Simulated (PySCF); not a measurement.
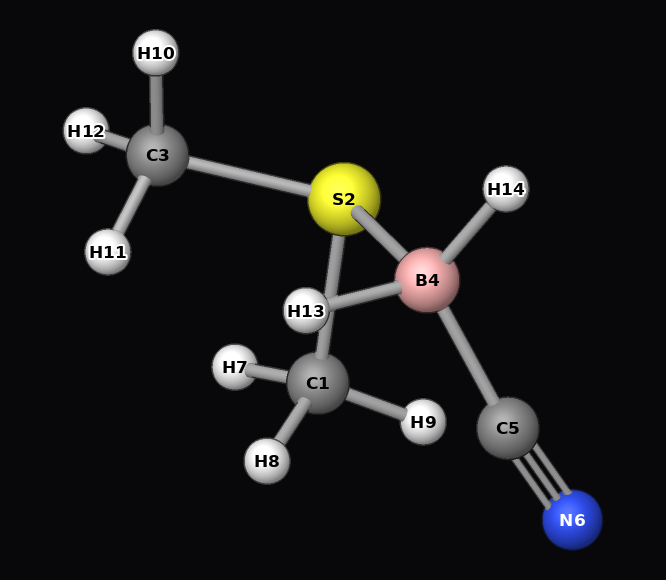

The questions are on isotropic NMR shieldings of the H atoms. Geometry: a frame of a GFN2-xTB molecular-dynamics simulation, not a minimum. Properties computed with GIAO PBE0/pcSseg-1 NMR shielding, non-relativistic, gas phase (PySCF 2.14.0).

List the isotropic NMR shieldings of the H atoms.

```json
{"atom": "H7", "σ (ppm)": "29.57"}
{"atom": "H8", "σ (ppm)": "29.16"}
{"atom": "H9", "σ (ppm)": "28.44"}
{"atom": "H10", "σ (ppm)": "27.98"}
{"atom": "H11", "σ (ppm)": "30.08"}
{"atom": "H12", "σ (ppm)": "28.43"}
{"atom": "H13", "σ (ppm)": "29.62"}
{"atom": "H14", "σ (ppm)": "28.22"}
```

The PBE0/pcSseg-1 NMR shielding run behind this (14 atoms in its input) needed 50 s (wall time) on one thread (processor not recorded).
